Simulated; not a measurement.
BHOCl$_{2}$: several calculations on one system

Part 1: Relaxation

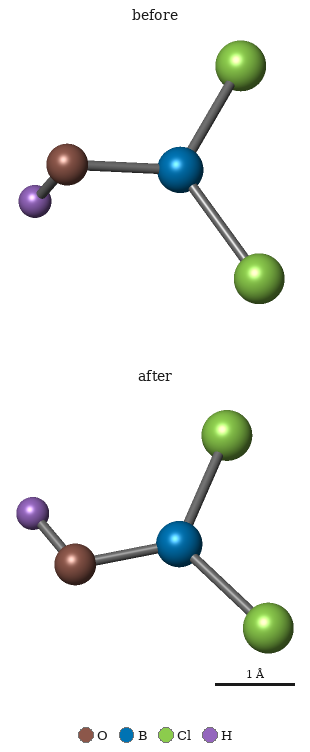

The structure of BHOCl2 (coarse preliminary run) before (top) and after (bottom) a relaxation, at one scale.

Style: ball-and-stick. Shown from a free direction.

The calculation used an electronic-structure code, RKS PBE-D4/def2-SVP.

Input file:
```yaml
crystal:
  periodic: [false, false, false]
  atoms:
    - {symbol: O, position_ang: [1.069200, 0.579900, -0.074900]}
    - {symbol: B, position_ang: [-0.109700, -0.306400, -0.089300]}
    - {symbol: Cl, position_ang: [-0.386100, -1.454400, 1.314700]}
    - {symbol: Cl, position_ang: [-1.194900, -0.328400, -1.521500]}
    - {symbol: H, position_ang: [0.671400, 1.435600, 0.329600]}
basis:
  gaussian: {orbitals: def2-SVP}
hamiltonian: {xc: pbe, dispersion: d4}
relax: {f_tol: 0.03, max_steps: 250}
```

Question: Summarise the run.

Answer: The optimiser took 8 steps. The largest move after the best rigid fit is that of H5, 0.63 Å. Largest moves by element: H 0.63 Å, O 0.55 Å, Cl 0.24 Å, B 0.17 Å. Near-neighbour distances that change, for instance: O1–B2 1.475 → 1.351 Å, B2–Cl3 1.835 → 1.760 Å, O1–H5 1.027 → 0.976 Å, B2–Cl4 1.797 → 1.777 Å. Among the angles between lasting bonds that change: B2–O1–H5 101.2° → 112.2°. Among other motions, groups turn about O1–B2 by about 90°.

Part 2: Relaxation

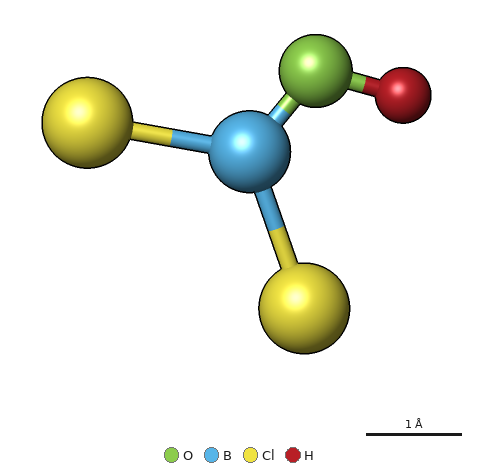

Starting structure of BHOCl$_{2}$. The picture is a ball-and-stick view, seen face on.

These are results of RKS PBE0-D4/def2-TZVP, not measurements.

Input file:
```yaml
crystal:
  periodic: [false, false, false]
  atoms:
    - {symbol: O, position_ang: [0.777188, 0.657495, 0.384924]}
    - {symbol: B, position_ang: [0.039395, -0.115697, 0.128728]}
    - {symbol: Cl, position_ang: [-0.147732, -1.485710, 1.193449]}
    - {symbol: Cl, position_ang: [-0.947769, 0.004679, -1.325393]}
    - {symbol: H, position_ang: [0.815333, 1.375391, -0.254168]}
basis:
  gaussian: {orbitals: def2-TZVP}
hamiltonian: {xc: pbe0, dispersion: d4}
relax: {f_tol: 0.005, max_steps: 200, constraints: [{distance: [0, 1]}]}
```

**Where does the constrained relaxation end?**

The atom that moves furthest after the best rigid fit is H5 (0.18 Å). Largest moves by element: H 0.18 Å, Cl 0.13 Å, O 0.06 Å, B 0.01 Å. Near-neighbour distances that change, for instance: B2–Cl4 1.762 → 1.806 Å, B2–Cl3 1.745 → 1.787 Å. Bond angles that change, for instance: B2–O1–H5 113.4° → 127.8°, Cl3–B2–Cl4 119.8° → 114.7°, O1–B2–Cl3 118.8° → 122.1°. The energy falls by 0.138 eV in 5 geometry steps. The largest force component goes from 0.94 to 0.0029 eV/Å.

The structure at the end:

```xyz
5

O     0.7631    0.6876    0.3368
B     0.0369   -0.1077    0.1177
Cl   -0.1760   -1.5213    1.1894
Cl   -1.0309   -0.0983   -1.3390
H     0.9432    1.4758   -0.1774
```

The end point in the same view:

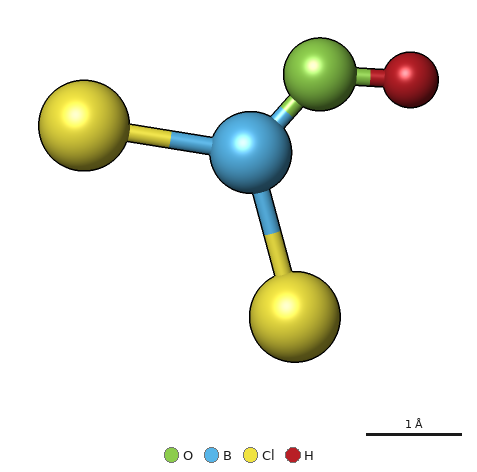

Part 3: Scan

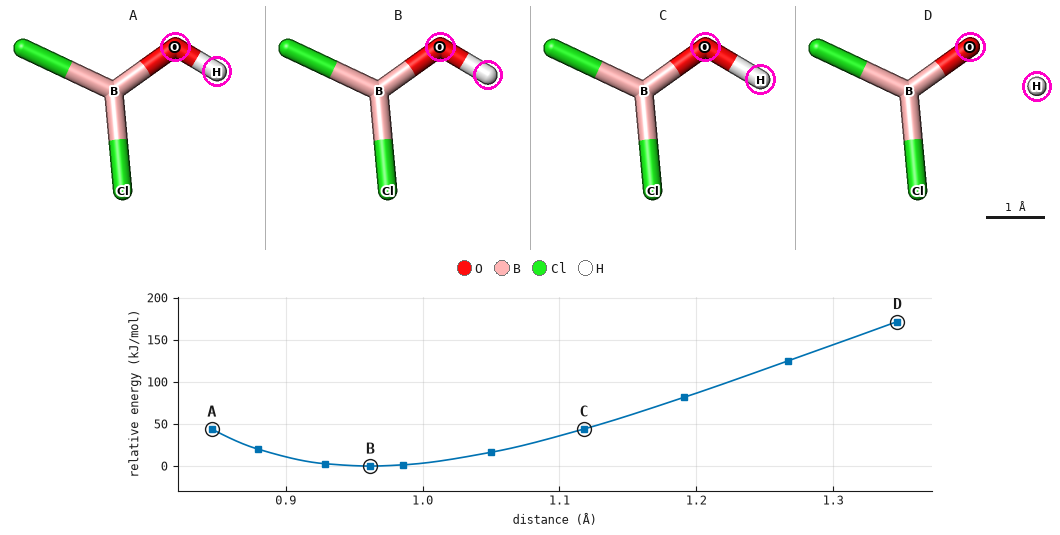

Energy scan for BHOCl₂, in which the O–H bond length is varied, with the rest of the molecule carried along rigidly. The lettered frames are marked on the plot. A stick model, seen at a tilt. The ringed atoms are those of the scanned coordinate.

Level of theory: CCSD(T) (def2-TZVPP), on geometries moved rigidly from the minimum at PBE0-D4/def2-TZVP. Coupled cluster with a frozen core. Energies are counted from the PBE0-D4/def2-TZVP minimum geometry at the same level.

Q: Describe the profile.

A: The lowest computed point lies at the distance 0.962 Å (0.0 kJ/mol). The end points stand at 44.0 kJ/mol (0.846 Å) and 171.8 kJ/mol (1.347 Å). The curvature at the lowest point is about 53 eV/Å² (8.5 mdyn/Å). The well is steeper on the short side, as for any bond.

Part 4: Scan

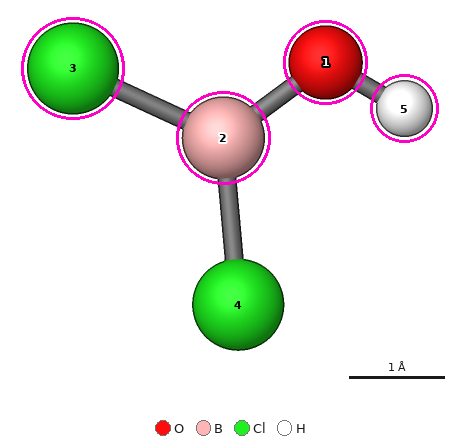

A scan of BHOCl2: the H5–O1–B2–Cl3 dihedral angle is varied, with the rest of the molecule carried along rigidly. The picture shows the minimum geometry. The ringed atoms are those of the scanned coordinate. A ball-and-stick model, seen face on.

Computed with an electronic-structure code: r2SCAN-D4, wB97M-V, basis def2-TZVPP, on geometries moved rigidly from the minimum at PBE0-D4/def2-TZVP. Energies are counted from the PBE0-D4/def2-TZVP minimum geometry at the same level.

```xyz
5

O     0.7772    0.6575    0.3849
B    -0.1228   -0.2857    0.0724
Cl   -0.3099   -1.6557    1.1371
Cl   -1.1099   -0.1653   -1.3817
H     0.8153    1.3754   -0.2542
```

> What energies does the calculation give (the dihedral: −180.0, −174.4, −148.7, −122.9, −97.2, −71.5, −45.8, −20.1°)?

Energies in eV.

```
dihedral angle (°)  r2SCAN-D4  wB97M-V
            −180.0      0.000    0.000
            −174.4      0.004    0.004
            −148.7      0.118    0.118
            −122.9      0.317    0.319
             −97.2      0.454    0.458
             −71.5      0.418    0.421
             −45.8      0.243    0.243
             −20.1      0.071    0.069
```

With r2SCAN-D4: the lowest computed point lies at the dihedral −180.0° (0.000 eV). A local maximum lies at −97.2° (0.454 eV). The highest point, at −97.2°, lies 0.454 eV above the lowest and gives an upper estimate of the barrier to rotation, since the rotor is rigid. At −97.2° the levels give r2SCAN-D4 0.454 eV, wB97M-V 0.458 eV.

As a plot:

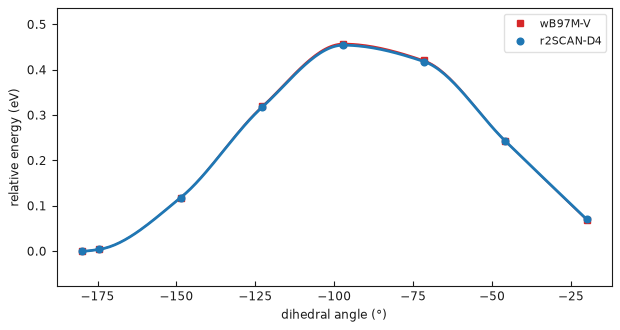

Run times: 28 timed runs behind this (inputs of 5 atoms) took 3.4 to 28 s of wall time each (median 7 s), on 2 threads (processor not recorded). The program was a development build.
